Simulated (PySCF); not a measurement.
**Single-point calculation, with input and output: CuCl (charge +1)**

The run: single-point calculation of CuCl, charge +1, multiplicity 2. Method and program: RPA (B3LYP)/cc-pVDZ, UKS (PySCF 2.14.0).

The geometry is that of the parent species in another charge or spin state. The geometry comes from this level: PBE0-D4/def2-TZVP.

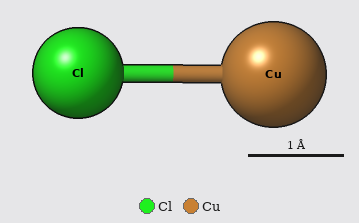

Fig. 1: The structure (ball-and-stick view, seen on its broad side). Sticks mark near contacts. Bond lengths as drawn: Cl–Cu 2.08 Å.

Key numbers:

```csv
quantity,value
outcome,converged
total energy,−2099.064332 hartree
SCF energy,−2100.496582 hartree
correlation energy,−0.913046 hartree
basis functions,61
⟨S²⟩,0.754
hardware,"1 thread of Arm Neoverse V1, 24 GiB of memory available, shared host"
wall time,16 s
peak memory,0.27 GiB
```

Also noted for this run: dipole of an ion depends on the origin.

Input (run.py):
```python
from pyscf import gto, dft
from pyscf.gw.urpa import URPA

mol = gto.M(
    atom='geometry.xyz',
    verbose=3,
    max_memory=1860,
    charge=1,
    spin=1,
    basis='cc-pvdz',
)

mf = dft.UKS(mol)
mf.xc = 'b3lyp'
mf.grids.level = 4
mf.conv_tol = 1e-05
mf.kernel()

rpa = URPA(mf, frozen=10)
rpa.kernel()
e_exx = mf.to_hf().energy_tot(mf.make_rdm1())
e_final = e_exx + rpa.e_corr
print(f'total energy: {e_final:.8f} hartree')
```

File geometry.xyz:
```
2

Cl     0.898300    -0.345200     0.446400
Cu    -0.868800     0.285000    -0.442400
```

Launch command:
```bash
OMP_NUM_THREADS=1 python run.py
```

Output:
```
WARN: HOMO -0.0952000477949653 >= LUMO -0.0952000477949665

WARN: HOMO -0.689714956692522 >= LUMO -0.689714542671149

converged SCF energy = -2100.49658180647  <S^2> = 0.75421437  2S+1 = 2.0042099

WARN: Even tempered Gaussians are generated as DF auxbasis for  Cu

E(URPA) = -2099.06994462382  E_corr = -0.913045916583552  E_hf = -2098.15689870724
total energy: -2099.06433217 hartree
```
